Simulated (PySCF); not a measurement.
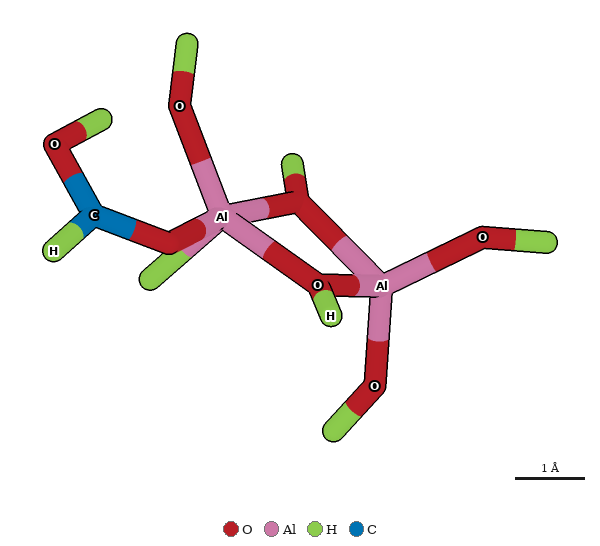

Figure 1. The structure as given in the input (stick view, seen at a tilt). Sticks mark near contacts. Bond lengths as drawn: Al–H 1.54 Å, Al–O 1.65 to 2.01 Å, C–H 1.10 Å, C–O 1.22 to 1.27 Å and H–O 0.94 to 1.06 Å.

Run report: CH₈Al₂O₇, NMR shielding calculation

- system: CH₈Al₂O₇
- method: GIAO PBE0/pcSseg-1 NMR shielding, non-relativistic, gas phase (PySCF 2.14.0)

The geometry comes from this level: GFN2-xTB, proton held. Figures and captions count atoms from 1; the log counts them from 0 in places.

The input:
```
{"job": {"kind": "nmr", "xc": "PBE0", "basis": "pcSseg-1", "pop": false, "iso": false}, "charge": 0, "multiplicity": 1, "parts": [{"atoms": "0-12", "charge": 0, "multiplicity": 1}, {"atoms": "13-17", "charge": 0, "multiplicity": 1}]}
O     -0.271890     0.672320    -2.519320
Al    -0.655290     0.566080    -0.908880
O     -2.224820     0.754990    -0.419980
O      0.429710     1.584020     0.162290
Al     1.428750     0.245610     0.856020
O      1.591040    -0.715960     2.295610
O      0.114530    -0.774100     0.004220
H      0.446770     0.629820    -3.129920
H     -3.108890     0.948700    -0.681630
H      0.477390     2.532100     0.249010
H      2.591670    -0.072960    -0.106710
H      1.204180    -1.408130     2.821120
H     -0.051230    -1.711650     0.000280
O      3.690310     0.375560     3.022130
C      3.487330     1.458350     2.390000
O      2.509220     1.714830     1.706710
H      2.848190    -0.231440     2.787820
H      4.286510     2.209370     2.506060
```

The first line tells a small driver script what to run in PySCF; the rest is the geometry in Å.

Machine: 1 CPU thread, shared host.

Run as:
```bash
OMP_NUM_THREADS=1 python <driver script> task.json out
```

Log:
```
coarse grid: 16896 points
cycle   1  E = -1053.2084672550  dE =  1.761e+00  |g| = 1.703e+00  |ddm| = 3.916e+00
cycle   2  E = -1052.6528091062  dE =  5.557e-01  |g| = 2.450e+00  |ddm| = 2.607e+00
cycle   3  E = -1053.6992640821  dE = -1.046e+00  |g| = 2.126e-01  |ddm| = 1.781e+00
cycle   4  E = -1053.7047039527  dE = -5.440e-03  |g| = 1.309e-01  |ddm| = 1.863e-01
cycle   5  E = -1053.7076206620  dE = -2.917e-03  |g| = 2.098e-02  |ddm| = 7.609e-02
cycle   6  E = -1053.7076943097  dE = -7.365e-05  |g| = 7.659e-03  |ddm| = 1.693e-02
cycle   7  E = -1053.7077039675  dE = -9.658e-06  |g| = 1.716e-03  |ddm| = 5.139e-03
final grid: 156424 points
cycle   8  E = -1053.8314683334  dE = -3.626e-05  |g| = 1.448e-02  |ddm| = 2.100e-02
cycle   9  E = -1053.8314325020  dE =  3.583e-05  |g| = 2.057e-02  |ddm| = 1.790e-02
cycle  10  E = -1053.8315015281  dE = -6.903e-05  |g| = 1.122e-03  |ddm| = 1.091e-02
cycle  11  E = -1053.8315017227  dE = -1.945e-07  |g| = 4.965e-04  |ddm| = 8.884e-04
cycle  12  E = -1053.8315017609  dE = -3.820e-08  |g| = 1.697e-04  |ddm| = 3.458e-04
cycle  13  E = -1053.8315017657  dE = -4.832e-09  |g| = 4.621e-05  |ddm| = 1.117e-04
cycle  14  E = -1053.8315017661  dE = -3.661e-10  |g| = 9.504e-06  |ddm| = 3.621e-05
```

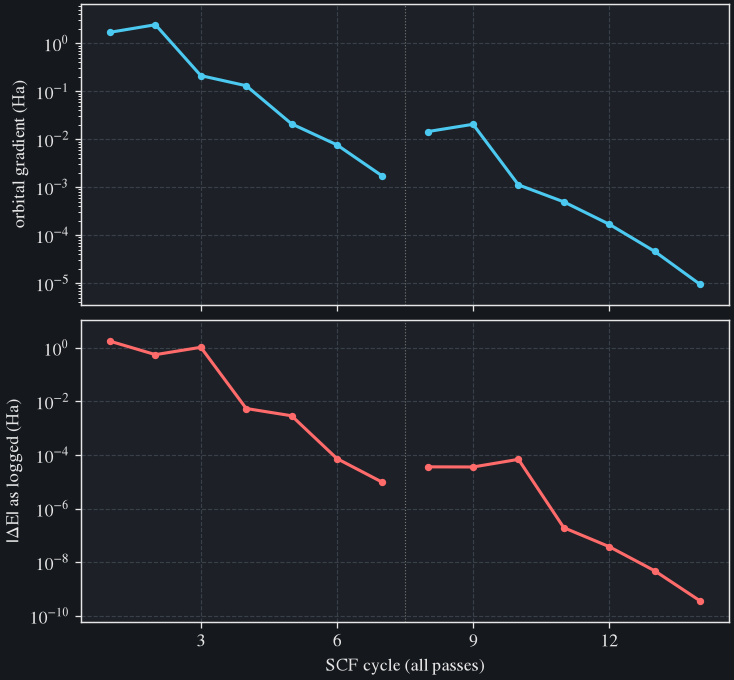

Figure 2. Convergence of the self-consistent field: orbital gradient and size of the energy change against the SCF cycle. The dotted line marks the change from a coarse to the final integration grid. The first 7 cycles use a coarse grid, the final grid takes over at cycle 8, and the field converges after 14 cycles in all.

```
converged SCF energy = -1053.8315017661

GIAO shielding tensors (ppm)
atom      isotropic    diamagn.    paramagn.     s11        s22        s33       span
  0 O      334.721     389.551     -54.830    305.370    323.120    375.673     70.303
  1 Al     515.616     795.337    -279.722    465.048    505.583    576.215    111.167
  2 O      340.208     387.151     -46.943    312.172    323.823    384.629     72.457
  3 O      289.997     395.535    -105.538    256.462    295.999    317.530     61.068
  4 Al     520.960     793.446    -272.486    457.669    539.455    565.755    108.086
  5 O      284.562     390.755    -106.193    243.088    297.289    313.309     70.221
  6 O      295.454     394.483     -99.029    257.487    298.704    330.170     72.683
  7 H       30.488      32.861      -2.373     21.815     23.342     46.307     24.492
  8 H       30.595      31.867      -1.271     21.773     22.172     47.841     26.069
  9 H       29.367      32.923      -3.557     20.377     23.747     43.976     23.599
 10 H       28.295      32.648      -4.353     24.078     27.671     33.134      9.056
 11 H       29.441      33.159      -3.718     21.230     23.767     43.326     22.096
 12 H       29.921      34.365      -4.444     20.922     24.173     44.666     23.744
 13 O       57.179     397.324    -340.144   -118.723     68.912    221.349    340.072
 14 C        9.365     243.829    -234.465    -64.770      5.600     87.263    152.033
 15 O       -6.445     406.190    -412.635   -200.754    -83.091    264.511    465.264
 16 H       13.467      27.683     -14.216     -2.419      7.138     35.682     38.101
 17 H       23.647      22.708       0.939     19.220     23.750     27.973      8.753
```

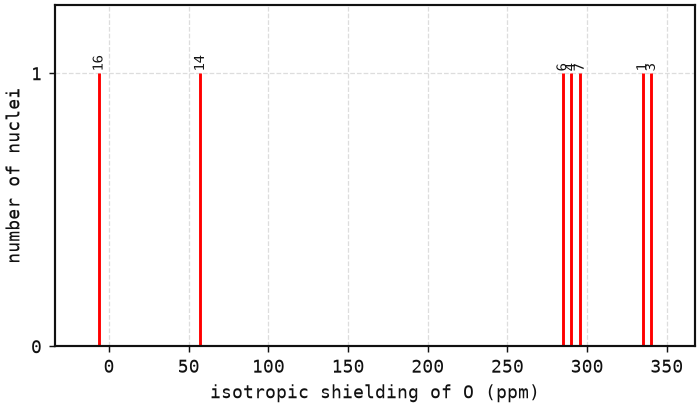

Figure 3. Isotropic shieldings of the oxygen nuclei in this fixed geometry, labelled by atom number; shielding grows to the right, so chemical shift grows to the left. The least shielded is O16 (−6.4 ppm), the most shielded O3 (340.2 ppm).

Results in brief:

| quantity | value |
| --- | --- |
| outcome | converged |
| total energy | −1053.831502 hartree |
| HOMO | −7.20 eV |
| LUMO | −0.47 eV |
| dipole moment | 2.49 D |
| isotropic shielding, O | −6.4 to 340.2 ppm |
| isotropic shielding, Al | 515.6 to 521.0 ppm |
| isotropic shielding, H | 13.5 to 30.6 ppm |
| isotropic shielding, C | 9.4 ppm |
| wall time | 45 s |
| peak memory | 1 GiB |

Hardware used: one thread of Arm Neoverse V1. The machine was shared with other jobs.
